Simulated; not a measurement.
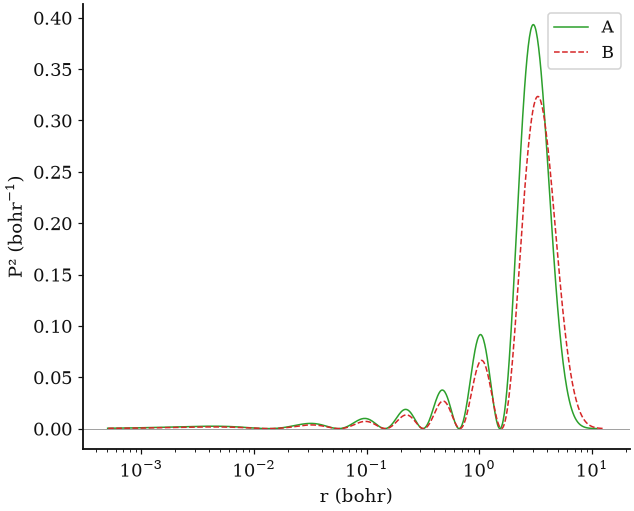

Two nuclei with the same 98 electrons, [Rn] 5f10 7s2 (5f5/2: 6, 5f7/2: 4), were computed: Cf; Z = 98.8 with 98 electrons. The calculation used the in-house radial solver at this level: Dirac Kohn-Sham, PBE, spin-unpolarised, spherical densities, finite nucleus.

The plot shows P² of the 7s orbital in both runs (large components where relativistic).

### Assign A and B.

A is Z = 98.8 with 98 electrons (⟨r⟩ = 3.44 bohr, eigenvalue −9.38 eV); B is Cf (⟨r⟩ = 3.95 bohr, eigenvalue −3.97 eV). The larger nuclear charge pulls the orbital in.

Of two timed runs behind this, the shorter took 0.21 s of wall time and the longer 0.23 s, on one thread (processor not recorded).
